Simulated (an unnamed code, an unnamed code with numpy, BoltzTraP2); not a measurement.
# Sr2TeSe (invented, started as CuAu-ordered zincblende): |S| of electrons against n = N_ionised, fitted and tested on a withheld row

System: Sr2TeSe (invented, started as CuAu-ordered zincblende), 1 Se, 1 Te and 2 Sr in the cell, space group P-4m2. Cell as run: a = 5.056, b = 5.056, c = 7.003 Å, angles 90.0, 90.0, 90.0°, 4 atoms. From the study “What limits the mobility in Sr2TeSe (invented, started as CuAu-ordered zincblende)”.

Method: DFT PBEsol, scalar-relativistic, plane waves, PAW (unnamed code). Settings shared by all rows: cutoff 420 eV. The relaxation-time mobilities include in-scattering, computed again from the inputs after a first pass without it. The continuum model cannot tell whether a carrier traps itself on a few atoms, as holes do in many halides and oxides. Two models stand side by side: the polaron model dresses the carrier and counts polar modes alone, while the relaxation-time model keeps the bare mass and adds acoustic and impurity scattering, so their mobilities need not agree. Hellwarth's formula also reads low where kT is well under the phonon energy, by about 3kT/2ħω. These are closed-form models on parabolic, isotropic bands, good for trends.

Parabolic valleys; elastic rates added, polar scattering with in-scattering (Rode's ladder).

Results; the value marked ? is withheld:

```tsv
n = N_ionised (cm⁻³)	|S| of electrons (μV/K)
1.000e15	947
1.000e16	?
1.000e17	561
1.000e18	377
1.000e19	192
1.000e20	61
```

Fit the rows given and predict the |S| of electrons at n = N_ionised = 1.000e16 cm⁻³.

**Law.** For a non-degenerate semiconductor the Seebeck coefficient moves by (k/e) ln 10 = 198 μV/K for each decade of carriers, a straight line in log10 n. Only rows with |S| over 200 μV/K (a picked bound, near the onset of degeneracy) and past any maximum of |S| are used. In symbols, S = c0 + c1 log10 n, with |S| of electrons in μV/K.

**Fit.** Least squares on 3 rows: the means are 16.6667 for log10 n and 628.333 for the value; the sums about the means are Sxx = 4.66667 and Sxy = -888.667. So c1 = Sxy/Sxx = -190.43 and c0 = 628.333 − c1 × 16.6667 = 3802.14.

```tsv
n = N_ionised (cm⁻³)	log10 n	computed	fit	computed − fit
1.000e15	15	947	945.7	1.3
1.000e17	17	561	564.8	-3.8
1.000e18	18	377	374.4	2.6
```

The slope is -190 μV/K a decade, 96 % of the non-degenerate 198.

**Prediction.** At n = N_ionised = 1.000e16 cm⁻³, log10 n = 16, so the law predicts 755.3 μV/K. The computed value is 751 μV/K, 4.3 below the prediction (0.6 % of it). The row lies between fitted rows, so this is an interpolation.

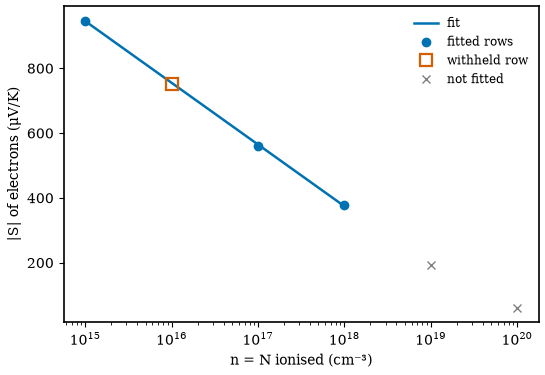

The rows, the fitted law and the withheld row.

Wall times in the study that this comes from, which may hold more runs than are used here (PBEsol, Sr2TeSe, 4 atoms), all on 2 threads of Arm Neoverse V2, shared host:

| program | run | k-mesh | cutoff | dense mesh | runs | wall time |
| --- | --- | --- | --- | --- | --- | --- |
| unnamed code | SCF | 4×4×4 | 420 eV | – | 1 | 4.6 s |
| unnamed code | cell relaxation | 4×4×4 | 420 eV | – | 1 | 20 s |
| unnamed code | cell relaxation | 6×6×4 | 420 eV | – | 2 | 37 to 44 s each |
| unnamed code | SCF, dense-mesh levels and bands, from a saved state | 6×6×4 | 420 eV | 12×12×8 | 1 | 46 s |
| unnamed code | SCF and states at listed k-points, from a saved state | 6×6×4 | 420 eV | – | 1 | 56 s |
| BoltzTraP2 | BoltzTraP2 interpolation and integration | – | – | 12×12×8 | 1 | 3.2 s |
| unnamed code | relaxation of atoms and states at listed k-points | 4×4×4 | 420 eV | – | 6 | 13 to 20 s each |
| unnamed code | DFPT phonons | 6×6×4 | 420 eV | – | 1 | 3.4 min |

[Launcher and loader lines and one remark on files are left out of these logs.]

[Logs are printed without paths, hosts, clocks, repeated set-up lines and the standing remarks that a program may print on its own settings, such as how far it seeks lower states.]

[Hosts, paths, dates, database ids (printed as entryN), source tags and the programs' standing remarks are cut or masked in the printed files.]
